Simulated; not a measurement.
**Run report: GaNH$_{3}$, geometry relaxation**

- system: GaNH$_{3}$, multiplicity 2, SMILES [NH2][GaH]
- method: HF/6-31G*, UHF

The geometry comes from this level: PBE0-D4/def2-TZVP. Figures and captions count atoms from 1; the log counts them from 0 in places.

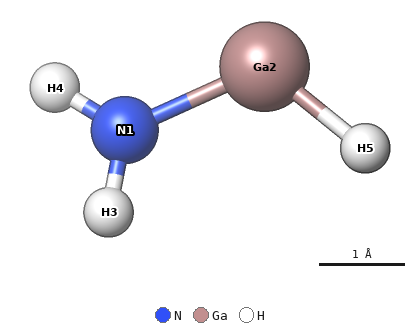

Figure 1. The starting structure (ball-and-stick view, seen at a tilt; atoms are numbered from 1 in the order of the input). Sticks mark near contacts.

### Summary

- outcome: converged
- total energy: −1979.135000 hartree
- basis functions: 56
- largest force: 0.001 eV/Å
- ⟨S²⟩: 0.757
- SCF solution under orbital rotations: stable
- HOMO (either spin): −8.22 eV
- LUMO (either spin): 1.13 eV
- dipole moment: 0.83 D
- hardware: 1 thread of Arm Neoverse V1, 112 GiB of memory available, shared host
- wall time: 6 s
- peak memory: 0.11 GiB

### The input
```yaml
crystal:
  periodic: [false, false, false]
  atoms:
    - {symbol: N, position_ang: [-0.211900, -0.684000, 0.064700]}
    - {symbol: Ga, position_ang: [0.815500, 0.782900, 0.417000]}
    - {symbol: H, position_ang: [-0.946800, -0.701300, -0.625100]}
    - {symbol: H, position_ang: [-0.115200, -1.569300, 0.532000]}
    - {symbol: H, position_ang: [0.508200, 2.097900, -0.430100]}
basis:
  gaussian: {orbitals: "6-31G*"}
hamiltonian: {xc: hf}
output: {orbitals: {seedname: orbitals}}
magnetization: {spin_polarized: true, initial_magnetization: 1}
relax: {f_tol: 0.002}
```

Run as:
```bash
dft run input.yaml --threads 1 --pin off --max-ram 3480MiB --events-out events.jsonl --progress --plain --runs-dir runs
```

### The program's output
```
The last accepted step is kept in runs//last_step.txt (removed where the run ends without a failure and the disk answers)
Functional definition: HF
  name "HF"
  exchange = exact_x
  correlation = 0
611 factors; integrals over basis functions are off by at most 3.5e-4 eV
mean field evaluation 1: about -53852.1256 eV, gradient 2.3e1 eV
mean field evaluation 2: about -53852.1552 eV, gradient 2.3e1 eV
mean field evaluation 4: about -53854.9095 eV, gradient 2.2e0 eV
mean field evaluation 8: about -53855.0001 eV, gradient 2.4e-1 eV
mean field -53855.00236360 eV, -1979.1348326308 hartree, gradient 2.6e-5 eV, S^2 0.756521; 0 other end points of the search recorded, 0 dependent functions left out
the calculation of the forces begins
reference -53855.00236360 eV, -1979.1348326308 hartree; 21, 20 occupied and 35, 36 virtual orbitals, 611 factors
relax step   1: F+E_penalty+E_count = -53855.00236360 eV  Δ(F+E_penalty+E_count) = +0.000e0 eV  max|allowed force component| = 3.990e-1 eV/Å  Δτ_max = 0.0000 Å  (46 SCF iters, accepted)
these checks for a lower state are left out or cut short: starts, cluster_reference, orbital_swaps, neighbouring_geometries, increment
611 factors; integrals over basis functions are off by at most 3.4e-4 eV
mean field evaluation 16: about -53854.9664 eV, gradient 5.5e-1 eV
mean field -53855.00678341 eV, -1979.1349950555 hartree, gradient 9.9e-6 eV, S^2 0.756582; 0 other end points of the search recorded, 0 dependent functions left out
the calculation of the forces begins
reference -53855.00678341 eV, -1979.1349950555 hartree; 21, 20 occupied and 35, 36 virtual orbitals, 611 factors
relax step   2: F+E_penalty+E_count = -53855.00678341 eV  Δ(F+E_penalty+E_count) = -4.420e-3 eV  max|allowed force component| = 7.768e-2 eV/Å  Δτ_max = 0.0078 Å  (33 SCF iters, accepted)
these checks for a lower state are left out or cut short: starts, cluster_reference, orbital_swaps, neighbouring_geometries, increment
611 factors; integrals over basis functions are off by at most 3.4e-4 eV
mean field -53855.00691941 eV, -1979.1350000534 hartree, gradient 1.4e-5 eV, S^2 0.756595; 0 other end points of the search recorded, 0 dependent functions left out
the calculation of the forces begins
reference -53855.00691941 eV, -1979.1350000534 hartree; 21, 20 occupied and 35, 36 virtual orbitals, 611 factors
relax step   3: F+E_penalty+E_count = -53855.00691941 eV  Δ(F+E_penalty+E_count) = -1.360e-4 eV  max|allowed force component| = 5.564e-3 eV/Å  Δτ_max = 0.0016 Å  (31 SCF iters, accepted)
these checks for a lower state are left out or cut short: starts, cluster_reference, orbital_swaps, neighbouring_geometries, increment
611 factors; integrals over basis functions are off by at most 3.4e-4 eV
mean field -53855.00692051 eV, -1979.1350000940 hartree, gradient 7.3e-5 eV, S^2 0.756597; 0 other end points of the search recorded, 0 dependent functions left out
the calculation of the forces begins
reference -53855.00692051 eV, -1979.1350000940 hartree; 21, 20 occupied and 35, 36 virtual orbitals, 611 factors
relax step   4: F+E_penalty+E_count = -53855.00692051 eV  Δ(F+E_penalty+E_count) = -1.103e-6 eV  max|allowed force component| = 8.848e-4 eV/Å  Δτ_max = 0.0006 Å  (26 SCF iters, accepted)
611 factors; integrals over basis functions are off by at most 3.4e-4 eV
mean field evaluation 32: about -53854.9675 eV, gradient 2.9e-1 eV
```

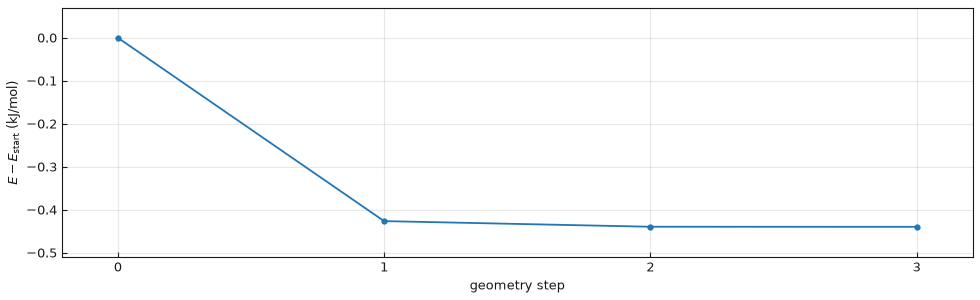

Figure 2. Progress of the relaxation, step by step (the first geometry is step 0 here and step 1 in the log). The energy falls by 0.44 kJ/mol in 3 geometry steps. Largest force component: 0.4 eV/Å at the start, 0.00089 eV/Å at the end. The largest moves after the best rigid fit, 0.009 Å, are those of H3 and H4. Largest moves by element: H 0.009 Å, Ga 0.002 Å, N 0.002 Å. Among the contacts that change: N1–H3 1.008 → 0.999 Å. (Atoms are counted from 1 in the order of the input.)

```
mean field -53855.00692051 eV, -1979.1350000940 hartree, gradient 7.3e-5 eV, S^2 0.756597; 1 other end points of the search recorded, 0 dependent functions left out
the calculation of the forces begins
reference -53855.00692051 eV, -1979.1350000940 hartree; 21, 20 occupied and 35, 36 virtual orbitals, 611 factors
Total energy: -53855.00692051 eV, -1979.1350000940 hartree
Atom 0 at    -0.213180    -0.685905     0.064743 Å, force     0.000771    -0.000725     0.000559 eV/Å
Atom 1 at     0.816804     0.782958     0.418966 Å, force     0.000274     0.000885    -0.000220 eV/Å
Atom 2 at    -0.941440    -0.704692    -0.618267 Å, force    -0.000335     0.000393    -0.000424 eV/Å
Atom 3 at    -0.119851    -1.565368     0.525066 Å, force    -0.000570    -0.000473     0.000014 eV/Å
Atom 4 at     0.507467     2.099207    -0.432007 Å, force    -0.000139    -0.000080     0.000071 eV/Å
Dipole moment:    -0.057355    -0.162045     0.013845 e Å
```

### Trajectory as extended XYZ (Å, eV, eV/Å), 4 frames, from step=1 to step=4
```
5
Properties=species:S:1:pos:R:3:forces:R:3 step=1 energy=-53855.00236
N    -0.2119   -0.6840    0.0647   -0.3041  -0.3990  -0.1192
Ga    0.8155    0.7829    0.4170    0.0592   0.0302   0.0444
H    -0.9468   -0.7013   -0.6251    0.3343  -0.0372   0.3335
H    -0.1152   -1.5693    0.5320   -0.0785   0.3695  -0.2321
H     0.5082    2.0979   -0.4301   -0.0109   0.0365  -0.0266
5
Properties=species:S:1:pos:R:3:forces:R:3 step=2 energy=-53855.00678
N    -0.2130   -0.6854    0.0647   -0.0595  -0.0777  -0.0241
Ga    0.8163    0.7825    0.4186    0.0194   0.0215   0.0093
H    -0.9423   -0.7041   -0.6194    0.0561  -0.0064   0.0561
H    -0.1188   -1.5657    0.5262   -0.0144   0.0582  -0.0380
H     0.5076    2.0989   -0.4316   -0.0016   0.0044  -0.0034
5
Properties=species:S:1:pos:R:3:forces:R:3 step=3 energy=-53855.00692
N    -0.2128   -0.6860    0.0643   -0.0011  -0.0030   0.0008
Ga    0.8167    0.7828    0.4188    0.0033   0.0056   0.0009
H    -0.9415   -0.7047   -0.6182   -0.0018   0.0002  -0.0018
H    -0.1200   -1.5651    0.5254   -0.0004  -0.0022   0.0001
H     0.5074    2.0993   -0.4318   -0.0001  -0.0006  -0.0001
5
Properties=species:S:1:pos:R:3:forces:R:3 step=4 energy=-53855.00692
N    -0.2132   -0.6859    0.0647    0.0008  -0.0007   0.0006
Ga    0.8168    0.7830    0.4190    0.0003   0.0009  -0.0002
H    -0.9414   -0.7047   -0.6183   -0.0003   0.0004  -0.0004
H    -0.1199   -1.5654    0.5251   -0.0006  -0.0005   0.0000
H     0.5075    2.0992   -0.4320   -0.0001  -0.0001   0.0001
```

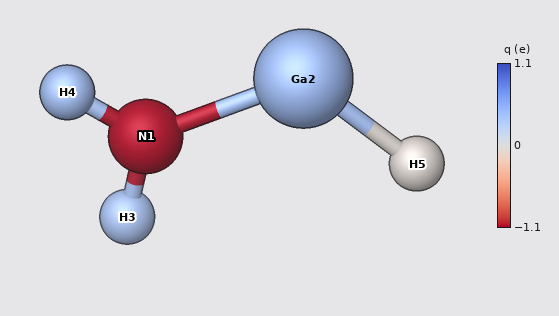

Figure 3. Mulliken charges, as the colour of each atom (ball-and-stick view, seen at a tilt; atoms are numbered from 1 in the order of the input; Mulliken charges depend strongly on the basis). By element: N −1.07, Ga +0.38 and H −0.05 to +0.37 e.
